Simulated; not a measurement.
**Ga₁₃Sb₁₁F₆: single-point calculation**

Ga₁₃Sb₁₁F₆ (Ga13Sb11 zinc blende off rod), set up with RKS HSE06-d4/def2-SVP.

The geometry comes from this level: PBE-D4/def2-SVP.

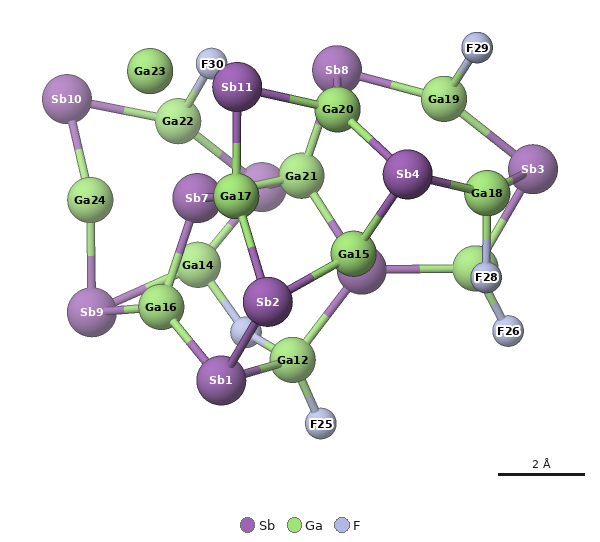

*The input geometry (ball-and-stick view, seen at a tilt; atoms are numbered from 1 in the order of the input). Sticks mark near contacts.*

**Input file**
```yaml
crystal:
  periodic: [false, false, false]
  atoms:
    - {symbol: Sb, position_ang: [-0.893751, -4.388182, 1.077628]}
    - {symbol: Sb, position_ang: [1.280344, -3.904466, -0.745160]}
    - {symbol: Sb, position_ang: [-1.455467, 2.390086, -4.825805]}
    - {symbol: Sb, position_ang: [2.239887, -0.919311, -3.839668]}
    - {symbol: Sb, position_ang: [-1.630426, -0.421622, -1.163362]}
    - {symbol: Sb, position_ang: [-1.856903, 2.420802, 2.228188]}
    - {symbol: Sb, position_ang: [1.099896, -0.468044, 2.047114]}
    - {symbol: Sb, position_ang: [1.570128, 2.960548, -0.749919]}
    - {symbol: Sb, position_ang: [-1.336011, -1.773261, 5.241537]}
    - {symbol: Sb, position_ang: [1.805324, 2.088301, 5.813005]}
    - {symbol: Sb, position_ang: [4.515180, -0.067952, -0.069683]}
    - {symbol: Ga, position_ang: [-2.535174, -2.364079, 0.388994]}
    - {symbol: Ga, position_ang: [-2.562218, 0.341304, -3.524821]}
    - {symbol: Ga, position_ang: [-1.718761, -0.054773, 3.142566]}
    - {symbol: Ga, position_ang: [0.452797, -1.757765, -2.057550]}
    - {symbol: Ga, position_ang: [-0.305084, -2.574864, 2.890022]}
    - {symbol: Ga, position_ang: [2.600218, -1.762532, 0.173857]}
    - {symbol: Ga, position_ang: [0.125401, 0.295548, -4.788694]}
    - {symbol: Ga, position_ang: [0.562882, 2.869573, -3.142450]}
    - {symbol: Ga, position_ang: [2.695673, 0.755791, -1.758238]}
    - {symbol: Ga, position_ang: [-0.216483, 1.295100, 0.339742]}
    - {symbol: Ga, position_ang: [0.437261, 2.515165, 3.579722]}
    - {symbol: Ga, position_ang: [3.479260, 1.411293, 2.917235]}
    - {symbol: Ga, position_ang: [0.665068, -0.054655, 5.040596]}
    - {symbol: F, position_ang: [-4.225915, -2.871247, 0.133374]}
    - {symbol: F, position_ang: [-4.223650, -0.166220, -3.905800]}
    - {symbol: F, position_ang: [-2.846020, -1.195158, 2.005076]}
    - {symbol: F, position_ang: [-1.407252, -0.968495, -4.559565]}
    - {symbol: F, position_ang: [1.859687, 3.287369, -4.331422]}
    - {symbol: F, position_ang: [1.814711, 3.059748, 2.388381]}
basis:
  gaussian: {orbitals: def2-SVP, fitting: {mean_field: def2-universal-jkfit}}
hamiltonian: {xc: {name: HSE06}, dispersion: d4}
scf: {max_iter: 3}
```

Hardware: 11 CPU threads, shared host.

Run as:
```bash
dft run in.yaml --threads 11 --pin off --events-out ev --progress --plain --max-ram 110592MiB --backend cuda --devices 0, --max-vram 75GiB
```

**The program's output**
```
Error: invalid value for `basis.gaussian`: such a run doesn't read scf.max_iter; remove what it names
```

**Outcome**

```tsv
quantity	value
outcome	refused by the program
```

The input was spoiled on purpose: key. The program refused the input: “invalid value for `basis.gaussian`: such a run doesn't read scf.max_iter; remove what it names”

Timing: the run behind this (30 atoms in its input) lasted 0.05 s of wall time on one NVIDIA H100 GPU, with 11 threads of AMD EPYC 7R13. The machine was shared with other jobs. The program was a development build.
